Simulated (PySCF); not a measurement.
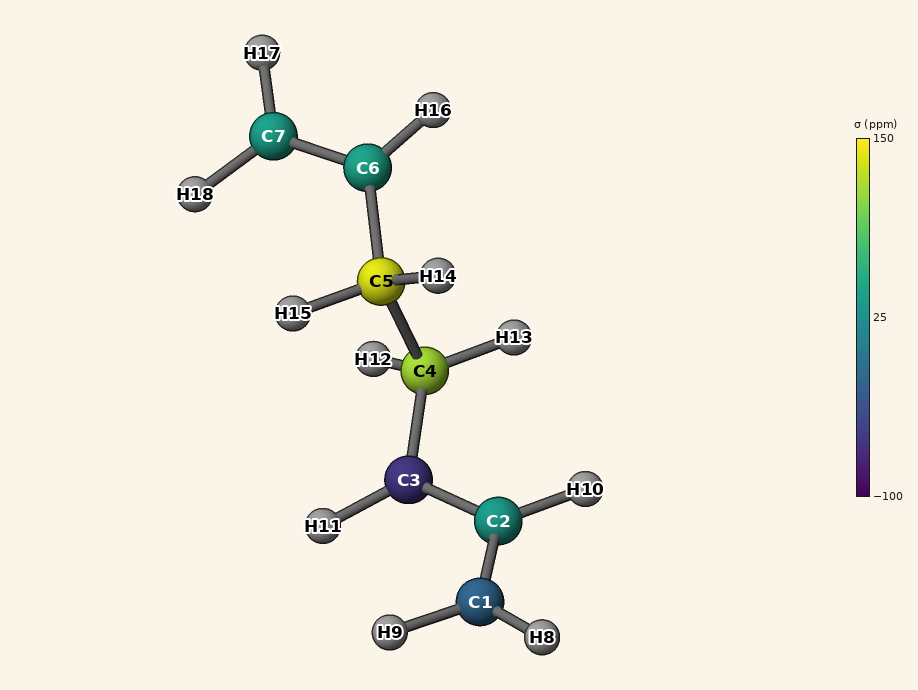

Atoms are coloured by their isotropic NMR shieldings (C only, the others grey). State: charge +1, singlet. Geometry: a frame of a GFN2-xTB molecular-dynamics simulation, not a minimum. Level of theory: GIAO PBE0/pcSseg-1 NMR shielding, non-relativistic, gas phase (PySCF 2.14.0).

Question: Which C atom is the most shielded (lowest chemical shift)?

Answer: C5 (137.8 ppm).

Question: Which C atom is the least shielded (highest chemical shift)?

Answer: C3 (−59.9 ppm).

Question: How wide is the range of C shifts?

Answer: 197.7 ppm.

List the isotropic NMR shieldings of the C atoms.

```tsv
atom	σ (ppm)
C1	−18.4
C2	37.5
C3	−59.9
C4	116.0
C5	137.8
C6	42.8
C7	39.7
```

The PBE0/pcSseg-1 NMR shielding run behind this (18 atoms in its input) took 58 s (wall time) on one thread (processor not recorded).
